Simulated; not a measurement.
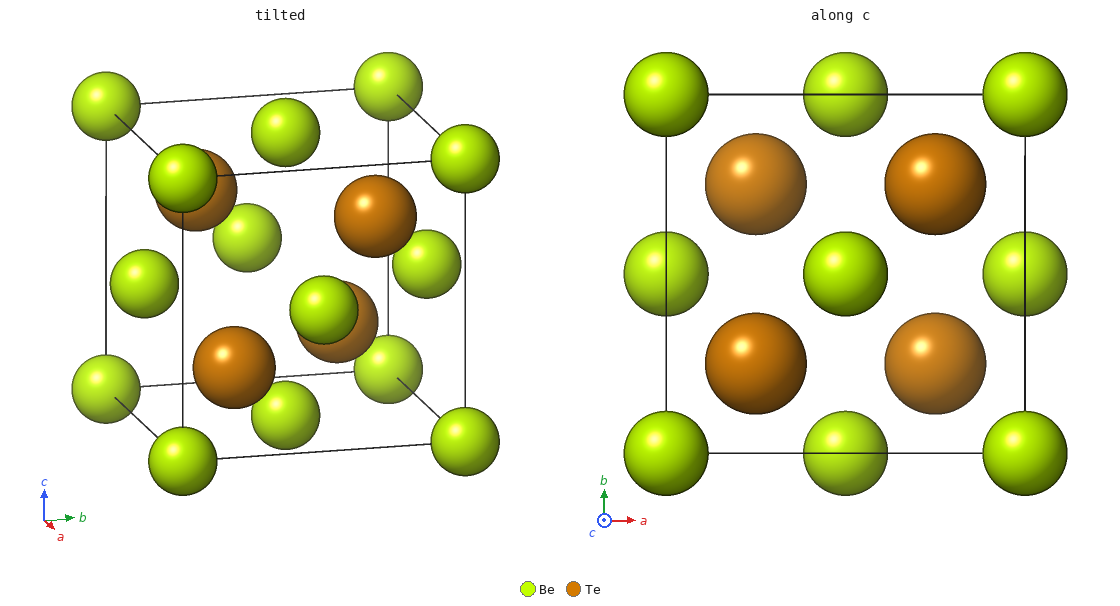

Spheres-only representation of a periodic structure, projected slightly off an axis and along the c axis. Thin lines show the conventional unit cell, with boundary atoms drawn in all their periodic places. Cell: a = 5.37 Å, b = 5.37 Å, c = 5.37 Å, α = 90.00°, β = 90.00°, γ = 90.00°.

The model was built from a generated cell, made by putting these elements into a known structure type (the compound may or may not exist in this form). The atoms were relaxed in a fixed cell with DFT, PAW plane waves, PBE.

Q: Give a description of the structure.

A: The solid is BeTe. The atoms follow space group F-43m (No. 216); the Bravais lattice is face-centred cubic. Its structure type: zinc blende (sphalerite type). With Z = 4, the cell contains 4 Be, 4 Te. Each Be atom has four Te in a tetrahedral arrangement at about 2.3 Å around it. About every Te there are four Be in a tetrahedral arrangement at about 2.3 Å.

Level of theory and settings: DFT, PAW plane waves, PBE, plane waves up to 420 eV, k-points about 0.25 Å⁻¹ apart, cold smearing of 0.018 eV, no spin polarisation.

Q: Metal or not?

A: A semiconductor at this level, with a gap of 1.60 eV on the k-mesh.

Q: State the Bader charges by element.

A: Be +1.48 e; Te -1.48 e.

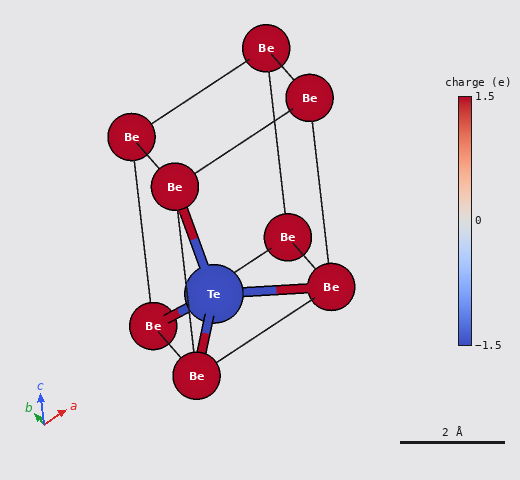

The atoms coloured by those charges. The run's cell of 2 atoms is drawn, so axes and origin can differ from the first picture.

Q: Is this an equilibrium geometry for the method given?

A: No. All forces vanish to within 0.01 eV/Å. The pressure is 12.4 GPa, so the cell would expand.

Cost: the run behind this (2 atoms in its input) took 18 s of wall time on 2 threads of Arm Neoverse N1, with a peak memory of 0.31 GiB. Command: `dft run input.yaml --threads 2 --pin off --max-ram 2560MiB --backend cpu --events-out ev --progress --plain --runs-dir out`. The host was shared, and the program was a development build.
